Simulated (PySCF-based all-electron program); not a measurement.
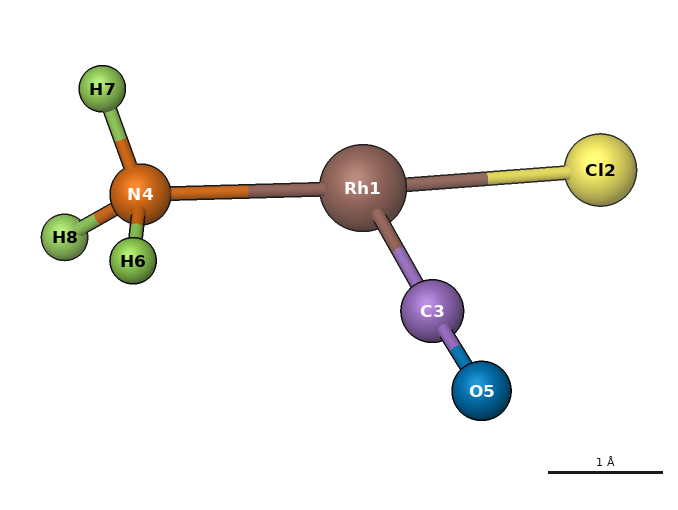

The picture comes from a calculation with PySCF-based all-electron program.

The view is orthographic, and the bar gives the scale. Charge 0, singlet. Geometry: a fixed input geometry, not necessarily a minimum.

Reconstruct the coordinates (Å) as seen: x to the right, y up, z towards the viewer, origin at the mean of the atomic positions.

```xyz
8
CH3ClNORh
Rh   0.64   0.37  -0.74
Cl   2.73   0.53  -1.70
C    1.25  -0.71   0.55
N   -1.31   0.31   0.03
O    1.68  -1.41   1.37
H   -1.37  -0.27   0.86
H   -1.64   1.24   0.29
H   -1.98  -0.06  -0.65
```
